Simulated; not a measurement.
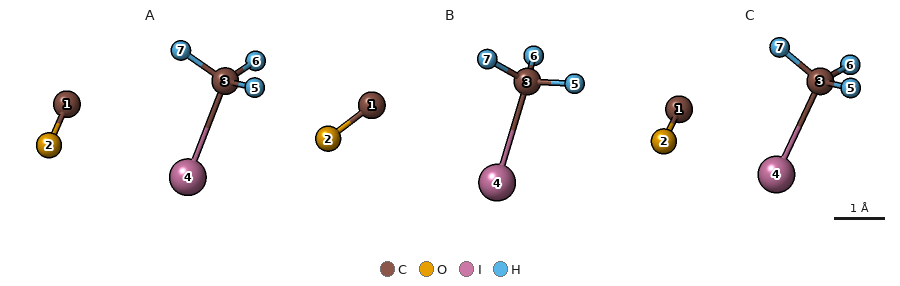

3 geometries from one relaxation of C₂H₃IO (coarse preliminary run), in shuffled order. A ball-and-stick model, seen at a tilt.

Level of theory: RKS PBE-D4/def2-SVP. (force threshold 0.03 eV/Å; at most 250 steps)

Q: Order the frames from highest to lowest energy.

A: C, A, B. They are steps 0, 3, 16, at +21.4 kJ/mol, +2.96 kJ/mol relative to the last. The largest move after the best rigid fit is that of O2, 0.75 Å. Largest moves by element: O 0.75 Å, H 0.61 Å, I 0.45 Å, C 0.42 Å. Among the contacts that change: C1–I4 2.902 → 3.589 Å, C3–I4 2.137 → 2.164 Å, C3–H5 1.083 → 1.103 Å, C1–O2 1.133 → 1.142 Å. The energy falls by 21.4 kJ/mol in 15 accepted moves (16 points after the start). Largest force component: 1.3 eV/Å at the start, 0.0054 eV/Å at the end. The line search rejected the trial step at point 8 of the run, counted from 0. The forces were under the threshold at step 7 (counted from 0), but the run went on from there. The run took 13 s on 4 threads of Intel Xeon Platinum 8488C (shared host).

Limits of the set-up: the start holds two separate molecules, 2.6 Å apart at their closest, whose relative position is a soft coordinate.
